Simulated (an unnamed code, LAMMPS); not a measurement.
# Glassy 83GeO2-8Al2O3-8SrO (mol %) (111 atoms): a short ab initio trajectory, part 2 of 3

Aim: follow glassy 83GeO2-8Al2O3-8SrO (mol %) (111 atoms) for a short time with forces from DFT, then look at structure and electrons in the last frame.

unnamed code; Kohn-Sham DFT, PBE, PAW (set soft_2), plane waves.

The cell: 30 Ge, 6 Al, 3 Sr and 72 O. The quench rate of 10 K/ps is many orders above laboratory rates. The network of bonds at the start is that of the classical potential that made the cell. Only the Γ point is sampled, in a cell whose shortest periodic width is 12 Å.

So far: Set-up; Making the structure; Dynamics started at 600 K.

### Step 3. Dynamics started at 600 K (continued)

Rows from the run:

```csv
time (fs),T (K),potential (meV/atom),conserved (meV/atom)
0.0,600,0.0,0.00
6.0,614,-1.7,0.04
12.0,821,-28.4,-0.03
18.0,955,-45.9,-0.08
24.0,840,-31.9,0.00
30.0,709,-16.1,0.00
36.0,621,-5.8,0.01
42.0,611,-5.3,0.02
49.0,692,-17.0,-0.01
55.0,744,-24.8,-0.01
61.0,763,-28.6,-0.01
67.0,757,-29.3,-0.03
73.0,701,-23.6,0.01
79.0,723,-28.0,-0.03
85.0,707,-27.4,-0.04
91.0,616,-17.0,0.01
```

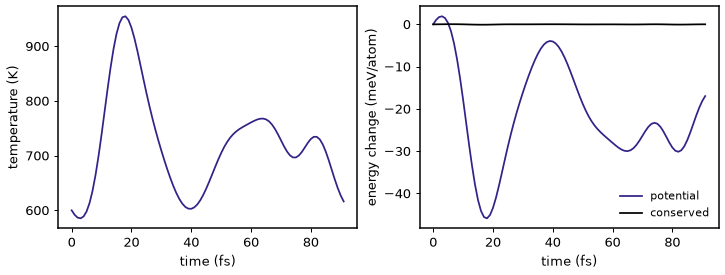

Temperature and energies against time.

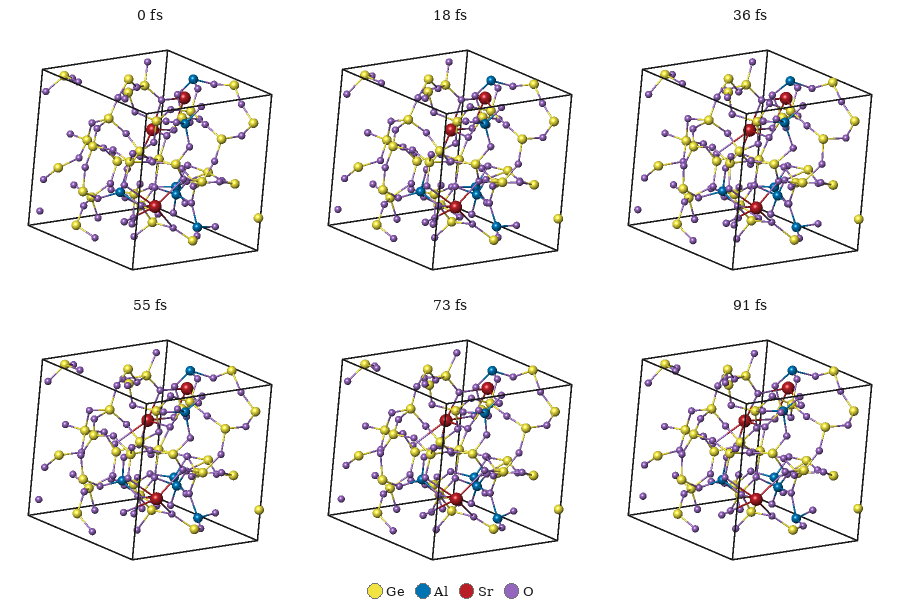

6 frames of the run. Bonds to atoms that aren't drawn are left out.

Mean square displacement from the first frame to the last: Ge 0.042 Å², Al 0.061 Å², Sr 0.21 Å², O 0.11 Å².

The mean square displacement by time lag:

```csv
time lag (fs),Al (Å²),Ge (Å²),O (Å²),Sr (Å²)
1.0,4.2e-5,2.2e-5,1.2e-4,3.0e-5
4.0,6.6e-4,3.6e-4,0.00189,4.8e-4
8.0,0.00254,0.00141,0.00738,0.00195
14.0,0.00698,0.00411,0.0210,0.00609
17.0,0.00961,0.00585,0.0294,0.00906
21.0,0.0132,0.00845,0.0413,0.0140
25.0,0.0168,0.0113,0.0533,0.0200
29.0,0.0200,0.0142,0.0645,0.0270
32.0,0.0221,0.0163,0.0721,0.0330
38.0,0.0256,0.0205,0.0849,0.0468
42.0,0.0273,0.0231,0.0913,0.0571
46.0,0.0289,0.0255,0.0961,0.0683
```

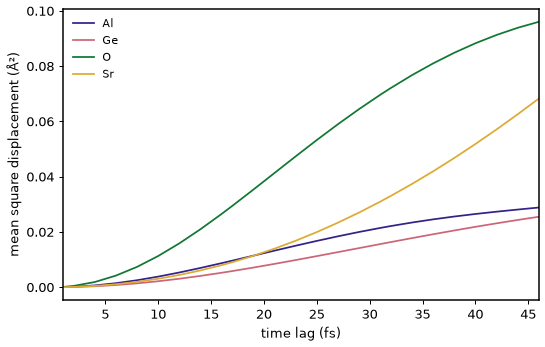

Mean square displacement, plotted against time lag.

Over the second half of 91 fs the temperature averages 718 K with swings of 38 K r.m.s. The conserved energy stays within 0.12 meV/atom, peak to peak. From first frame to last Sr has the largest mean square displacement, 0.21 Å² at the end; the farthest move is 0.60 Å. The mean temperature of 718 K lies well off the 600 K of the input, so the thermostat hasn't yet brought the run to equilibrium. The run spans 0.09 ps, too short for its means to be equilibrium values.

### Step 4. Local order late in the run

The g(r) is a mean over the second half; what follows it is taken at the last frame.

Density 3.73 g/cm³, 15.05 Å³ an atom.

Mean of 17 frames. g(r), total and by pair (bins of 0.2 Å):

```csv
r (Å),total,O-O,O-Ge,O-Al,O-Sr,Ge-Ge,Ge-Al
1.60,0.50,0.00,1.04,1.92,0.00,0.00,0.00
1.80,4.04,0.00,9.79,8.60,0.00,0.00,0.00
2.00,0.34,0.00,0.75,1.05,0.00,0.00,0.00
2.20,0.06,0.02,0.08,0.00,0.63,0.00,0.00
2.40,0.15,0.23,0.00,0.00,1.59,0.00,0.00
2.60,0.54,1.00,0.01,0.37,2.46,0.00,0.00
2.80,1.36,2.92,0.12,0.07,1.83,0.05,0.53
3.00,1.46,2.81,0.17,0.25,1.54,0.78,2.33
3.20,1.07,1.29,0.45,0.77,0.62,2.30,3.43
3.40,0.83,0.60,0.62,0.84,0.73,2.62,1.97
3.60,0.83,0.66,0.89,1.15,0.72,1.11,0.14
3.80,0.87,0.64,1.12,1.39,0.28,0.39,0.19
4.00,0.99,0.63,1.45,1.52,0.67,0.55,0.55
4.20,1.01,0.69,1.49,1.38,0.67,0.42,0.67
4.40,1.11,0.57,1.72,1.67,1.60,0.74,1.04
4.60,1.19,0.81,1.52,1.67,0.99,1.31,1.92
4.80,1.03,1.08,0.95,0.78,1.27,1.27,1.17
5.00,1.06,1.31,0.86,0.63,1.54,0.92,1.40
5.20,1.04,1.37,0.71,0.56,1.45,1.27,1.13
5.40,1.06,1.40,0.72,0.48,1.07,1.32,0.99
5.60,1.13,1.35,0.86,0.85,0.73,1.52,1.25
5.80,0.93,0.99,0.76,1.14,0.81,1.00,1.37
```

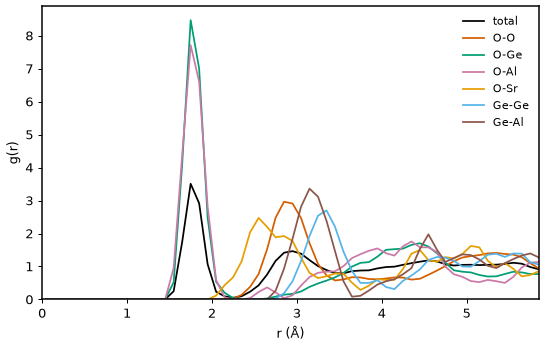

Pair distribution functions, lightly smoothed.

Bonds by pair of elements; cutoffs follow the first minimum of g(r), held within bounds set by covalent radii, and pairs that aren't listed don't count as bonded (cutoffs were set anew for this text, so counts can differ from the run's own analysis):

```csv
pair A-B,cutoff (Å),bonds,mean length (Å),spread (Å),shortest (Å),B about A,A about B
O-Ge,2.27,122,1.79,0.075,1.62,1.69,4.07
O-Al,2.33,24,1.8,0.087,1.65,0.333,4
O-Sr,3.27,20,2.76,0.216,2.25,0.278,6.67
```

The cutoff for O-Sr falls short of the minimum of g(r), so counts run low and odd coordinations can be artefacts.

How many atoms have how many bonded neighbours:

```csv
element,mean,2,3,4,5,6,8
Al,4,0,0,6,0,0,0
Ge,4.07,0,0,28,2,0,0
O,2.31,50,22,0,0,0,0
Sr,6.67,0,0,0,0,2,1
```

Bond angles (no mean is given where the spread exceeds 20°):

```csv
angle,count,mean (°),spread (°)
O-Ge-O,188,109,12.2
O-Sr-O,58,-,-
Ge-O-Ge,51,138,14.3
O-Al-O,36,109,11.5
Ge-O-Sr,34,109,15.8
```

Oxygen atoms by the number of network formers (Si, P, Ge, B, Al, As, Ga) bound to them:

```csv
network formers bound to O,O atoms,per cent
0,0,0
1,3,4.2
2,64,88.9
3,5,6.9
```

Network units: each former by its oxygen neighbours and how many of them bridge to another former:

```csv
former,O neighbours,bridging O,atoms
Ge,4,3,3
Ge,4,4,25
Ge,5,5,2
Al,4,4,6
```

Bond length by coordination (bonds to H left out):

```csv
element,coordination,atoms,mean bond length (Å)
Ge,4,28,1.78
Ge,5,2,1.88
O,2,50,1.77
O,3,22,2.11
Sr,6,2,2.72
Sr,8,1,2.82
```

Rings of the network by King's shortest-path rule, up to 12 atoms, one path for each pair of neighbours; H, halogens, alkali and alkaline-earth atoms are left out, and the last column divides by all other atoms, bonded or not:

```csv
ring size (atoms),rings,per network atom
4,1,0.009
6,5,0.046
8,6,0.056
10,21,0.194
12,25,0.231
```

The O-Ge-O angle averages 109° with a spread of 12°. 89 % of the oxygens bridge two formers (Ge and Al) and 4 % are non-bridging; 7 % join three. The commonest Ge unit has 4 oxygens, 4 of them shared with other formers (25 of 30 atoms). Rings of 12 atoms are the most common (43 % of those counted); sizes run from 4 to 12, where the search stops.

Run time: 27 min on 4 threads of Arm Neoverse V1, shared host (unnamed code, dynamics of 91 steps, PBE, SrAl2Ge10O24, 111 atoms, k-mesh 1×1×1, cutoff 420 eV).

[end of part 2 of 3]

[Logs are printed without paths, hosts, clocks, repeated set-up lines and the standing remarks that a program may print on its own settings, such as how far it seeks lower states.]

[Hosts, paths, dates, database ids (printed as entryN), source tags and the programs' standing remarks are cut or masked in the printed files.]
